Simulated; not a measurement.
# BH5SeSi: vertical and adiabatic energies of changing the electron count, by script

The task is vertical and adiabatic energies of changing the electron count, for BH5SeSi.

Program: the Python package of the program. Level of theory: r2SCAN/def2-SVP. These are calculated values, not measurements.

### Step 1. The system

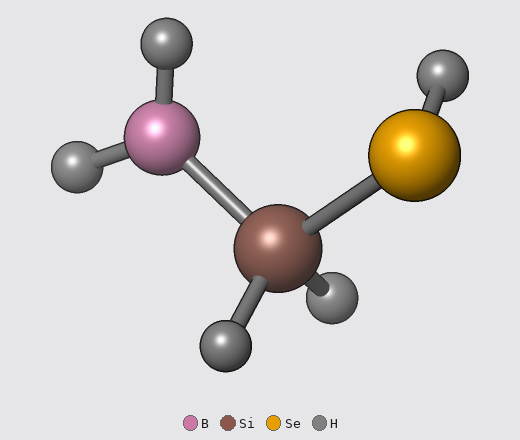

The starting structure, viewed from a chosen angle; boron pink, silicon brown, selenium amber, hydrogen grey.

The script holds or builds the structure itself.

### Step 2. Script

File run_adiabatic.py:

```python
"""How BH5SeSi relaxes after losing an electron."""

import itertools

import dft
from ase.data import atomic_numbers, covalent_radii
import numpy as np

GEOMETRY = """
B    -0.93870    0.29220   -0.86520
Si    0.62180    0.40520    0.19730
Se    1.23730   -1.70960    0.72640
H    -1.39820   -0.69500   -1.14880
H    -1.48230    1.32990   -1.27880
H     0.35980    1.18500    1.42650
H     1.72200    1.06840   -0.56250
H    -0.02970   -1.93320    1.44940
"""


def main() -> None:
    geometry = dft.Crystal.molecule()
    for line in GEOMETRY.strip().splitlines():
        symbol, *xyz = line.split()
        geometry = geometry.atom(symbol, [float(v) for v in xyz])

    model = geometry.calculation().basis(gaussian="def2-SVP").functional("r2scan")
    symbols = [site.symbol for site in geometry.cartesian_sites]
    start = np.array([site.position_ang for site in geometry.cartesian_sites], dtype=float)
    rep = model.relax(force_tolerance=0.01).run(threads=1).report
    end = np.array(rep["positions_ang"])

    minimum = dft.Crystal.molecule()
    for symbol, place in zip(symbols, end):
        minimum = minimum.atom(symbol, place.tolist())
    ion = (
        minimum.calculation()
        .basis(gaussian="def2-SVP")
        .functional("r2scan")
        .charge(1)
        .spin("collinear", total=1)
    )
    vertical = ion.run(threads=1).report
    settled = ion.relax(force_tolerance=0.01, max_steps=80).run(threads=1).report
    print(f"vertical ionisation energy   {vertical['free_energy_ev'] - rep['free_energy_ev']:.3f} eV")
    print(f"adiabatic, no zero point     {settled['free_energy_ev'] - rep['free_energy_ev']:.3f} eV")
    print(f"relaxation energy of the ion {vertical['free_energy_ev'] - settled['free_energy_ev']:.3f} eV")
    ionised = np.array(settled["positions_ang"])
    # pairs closer than 1.2 times the sum of covalent radii, before or after
    radius = [covalent_radii[atomic_numbers[s]] for s in symbols]
    span = lambda where, i, j: np.linalg.norm(where[i] - where[j])
    bonded = [(i, j) for i, j in itertools.combinations(range(len(symbols)), 2) if min(span(end, i, j), span(ionised, i, j)) < 1.2 * (radius[i] + radius[j])]
    print("pair        before    after (A)")
    for i, j in bonded:
        print(f"{symbols[i]}{i}-{symbols[j]}{j}".ljust(10), f"{span(end, i, j):8.4f} {span(ionised, i, j):8.4f}")


if __name__ == "__main__":
    main()
```

### Step 3. Launch

Command:

```sh
python run_adiabatic.py
```

The program printed:

```text
vertical ionisation energy   9.401 eV
adiabatic, no zero point     8.677 eV
relaxation energy of the ion 0.724 eV
pair        before    after (A)
B0-Si1       1.9610   2.1885
B0-Se2       2.2216   2.0689
B0-H3        1.2058   1.1962
B0-H4        1.2084   1.2064
Si1-Se2      2.4092   2.3533
Si1-H5       1.4926   1.4793
Si1-H6       1.4917   1.4768
Se2-H7       1.4728   1.4797
```

Run time: 3.8 min. Hardware: 1 thread of Arm Neoverse V2, shared host; peak memory 0.26 GiB.

### Step 4. Run by run

From the records of these 3 runs:

```csv
run,kind of run,system,unpaired or total moment,energy (eV),<S²>,SCF cycles in all,CPU time (s)
1,relaxation,BH5SeSi,not set,-73972.3897,0.00,232,120
2,single point,"BH5SeSi, charge +1",1,-73962.9891,0.76,32,11
3,relaxation,"BH5SeSi, charge +1",1,-73963.7128,0.76,108,95
```

Totals carry meaning only in balanced differences at one level of theory.

### Step 5. The relaxation of run 1, step by step

Step by step:

| step | E - E(step 1) (eV) | largest force component (eV/Å) |
| --- | --- | --- |
| 1 | 0.0000 | 2.7853 |
| 2 | -0.2540 | 0.9279 |
| 3 | -0.0727 | 1.8282 |
| 4 | -0.3112 | 0.1337 |
| 5 | -0.3173 | 0.0587 |
| 6 | -0.3172 | 0.2292 |
| 7 | -0.3197 | 0.0416 |
| 8 | -0.3217 | 0.0767 |
| 9 | -0.3225 | 0.2349 |
| 10 | -0.3294 | 0.1475 |
| 11 | -0.3343 | 0.2342 |
| 12 | -0.3519 | 0.0624 |
| 13 | -0.3385 | 0.7626 |
| 14 | -0.3642 | 0.0674 |
| 15 | -0.3768 | 0.2182 |
| 16 | -0.3965 | 0.4595 |
| 17 | -0.4234 | 0.3335 |
| 18 | -0.4761 | 0.2778 |
| 19 | -0.5353 | 0.3615 |
| 20 | -0.6019 | 0.8215 |
| 21 | -0.7077 | 0.6669 |
| 22 | -0.7215 | 0.7627 |
| 23 | -0.7653 | 0.3874 |
| 24 | -0.7448 | 0.4001 |
| 25 | -0.7730 | 0.3683 |
| 26 | -0.7797 | 0.0777 |
| 27 | -0.7814 | 0.0400 |
| 28 | -0.7816 | 0.0138 |
| 29 | -0.7816 | 0.0041 |

Step 1 is the start. Steps 3, 6, 13, 24 were tried and not accepted.

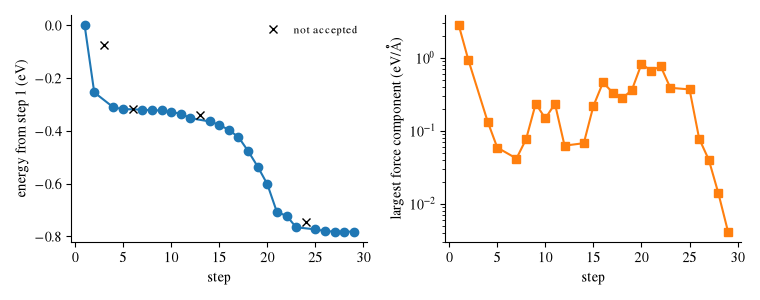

Energy and largest force along the relaxation.

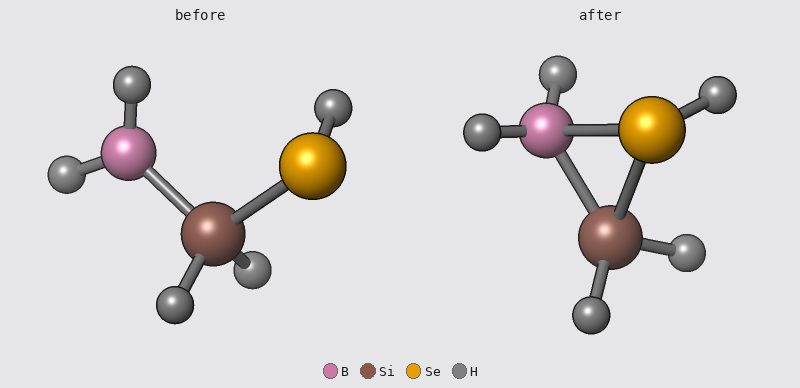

The structure before (left) and after (right) the relaxation, drawn at the same scale.

Before: Bond lengths: B1–Si2 1.891 Å, Si2–Se3 2.265 Å, B1–H4 1.125 Å, B1–H5 1.242 Å, Si2–H6 1.479 Å, Si2–H7 1.493 Å, Se3–H8 1.476 Å. Angles: B1–Si2–Se3 107.4°, B1–Si2–H6 110.6°, B1–Si2–H7 110.4°, Se3–Si2–H6 110.3°, Se3–Si2–H7 109.5°, H6–Si2–H7 108.6°, Si2–B1–H4 122.1°, Si2–B1–H5 119.9°, H4–B1–H5 118.0°, Si2–Se3–H8 91.3°.

After: Bond lengths: B1–Si2 1.961 Å, B1–Se3 2.222 Å, Si2–Se3 2.409 Å, B1–H4 1.206 Å, B1–H5 1.208 Å, Si2–H6 1.493 Å, Si2–H7 1.492 Å, Se3–H8 1.473 Å. Angles (14 of 15 angles, heavy atoms first): B1–Si2–Se3 60.1°, Si2–B1–Se3 70.0°, B1–Se3–Si2 49.9°, B1–Si2–H6 125.7°, B1–Si2–H7 124.5°, Se3–Si2–H6 106.0°, Se3–Si2–H7 105.7°, Si2–B1–H4 120.4°, Si2–B1–H5 115.8°, Se3–B1–H4 109.4°, Se3–B1–H5 104.5°, B1–Se3–H8 96.8°, Si2–Se3–H8 92.7°, H6–Si2–H7 109.8°.

### Step 6. The relaxation of run 3, step by step

Step by step:

```csv
step,E - E(step 1) (eV),largest force component (eV/Å)
1,0.0000,2.6168
2,-0.4832,1.4810
3,-0.6818,0.4047
4,-0.6646,0.3495
5,-0.7206,0.1481
6,-0.7223,0.1398
7,-0.7235,0.0387
8,-0.7237,0.0235
9,-0.7237,0.0195
10,-0.7238,0.0018
```

Step 1 is the start. Step 4 was tried and not accepted.

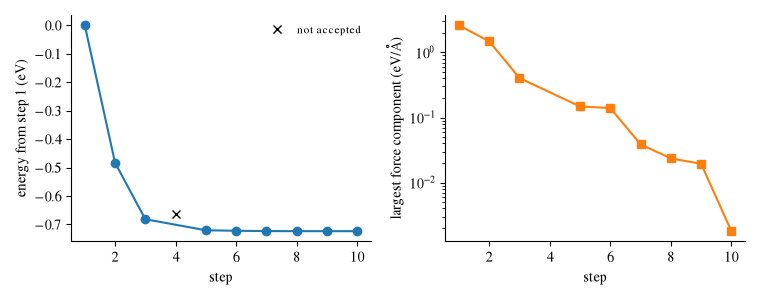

Energy and largest force along the relaxation.

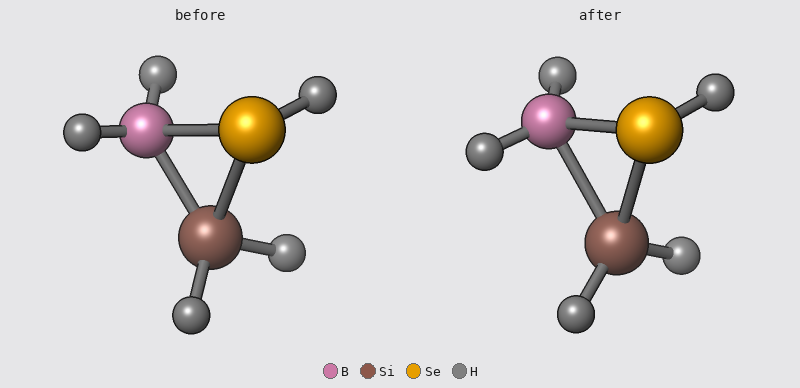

Before and after, at one scale.

Before: Bond lengths: B1–Si2 1.961 Å, B1–Se3 2.222 Å, Si2–Se3 2.409 Å, B1–H4 1.206 Å, B1–H5 1.208 Å, Si2–H6 1.493 Å, Si2–H7 1.492 Å, Se3–H8 1.473 Å. Angles (14 of 15 angles, heavy atoms first): B1–Si2–Se3 60.1°, Si2–B1–Se3 70.0°, B1–Se3–Si2 49.9°, B1–Si2–H6 125.7°, B1–Si2–H7 124.5°, Se3–Si2–H6 106.0°, Se3–Si2–H7 105.7°, Si2–B1–H4 120.4°, Si2–B1–H5 115.8°, Se3–B1–H4 109.4°, Se3–B1–H5 104.5°, B1–Se3–H8 96.8°, Si2–Se3–H8 92.7°, H6–Si2–H7 109.8°.

After: Bond lengths: B1–Si2 2.189 Å, B1–Se3 2.069 Å, Si2–Se3 2.353 Å, B1–H4 1.196 Å, B1–H5 1.206 Å, Si2–H6 1.479 Å, Si2–H7 1.477 Å, Se3–H8 1.480 Å. Angles (14 of 15 angles, heavy atoms first): B1–Si2–Se3 54.0°, Si2–B1–Se3 67.0°, B1–Se3–Si2 58.9°, B1–Si2–H6 119.6°, B1–Si2–H7 114.8°, Se3–Si2–H6 113.3°, Se3–Si2–H7 111.0°, Si2–B1–H4 114.7°, Si2–B1–H5 94.9°, Se3–B1–H4 117.3°, Se3–B1–H5 111.2°, B1–Se3–H8 97.2°, Si2–Se3–H8 94.7°, H6–Si2–H7 123.1°.

### Step 7. Results

| quantity | value |
| --- | --- |
| vertical ionisation energy | 9.401 eV |
| adiabatic ionisation energy, no zero point | 8.677 eV |
| runs compared | 3 |

In words: The ionisation energy is a difference of two total energies at the neutral geometry; letting the ion relax lowers it by 0.72 eV. Run 1: The relaxation took 24 moves; the largest shift is 1.600 Å, of atom 5 (H). So large a move can change the bonding: the results belong to the relaxed structure. Run 3: The relaxation took 8 moves; the largest shift is 0.291 Å, of atom 5 (H). The energies are electronic: no zero-point or thermal terms, and the basis set is short of its limit. The product may relax into another structure.
